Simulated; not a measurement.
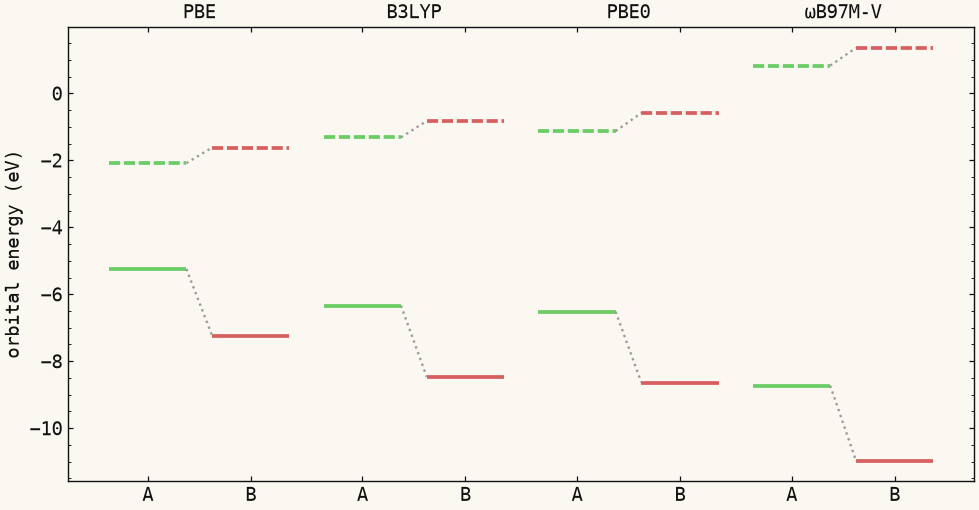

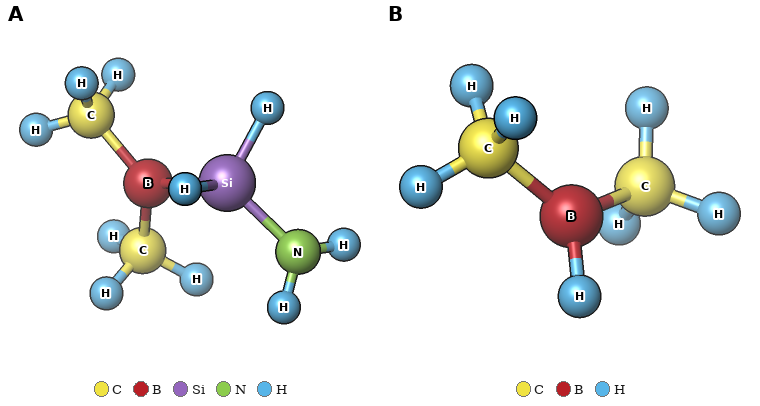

One change: A, C₂H₁₀BNSi (SMILES CB(C)[SiH2]N), becomes B, C₂H₇B (SMILES CBC). SiNH₄ (bound through Si) on B is replaced by H. HOMO (solid) and LUMO (dashed) computed in def2-TZVPP at PBE0-D4/def2-TZVP geometries, both minima by their frequencies, gas phase. Empty levels above zero depend strongly on the basis.

### What does the change do to HOMO and LUMO?

PBE: the HOMO falls by 1.99 eV, the LUMO rises by 0.47 eV, and the separation goes from 3.16 to 5.62 eV. B3LYP: the HOMO falls by 2.13 eV, the LUMO rises by 0.49 eV, and the separation goes from 5.03 to 7.65 eV. PBE0: the HOMO falls by 2.12 eV, the LUMO rises by 0.54 eV, and the separation goes from 5.40 to 8.05 eV. ωB97M-V: the HOMO falls by 2.24 eV, the LUMO rises by 0.53 eV, and the separation goes from 9.56 to 12.33 eV.

### Do the functionals agree on the effect?

They agree on the direction for both levels; the HOMO shift lies between −2.24 and −1.99 eV and the LUMO shift between 0.47 and 0.54 eV, while the separations themselves differ by up to 6.7 eV between functionals.

Known limits of this run: one conformer of each flexible molecule.
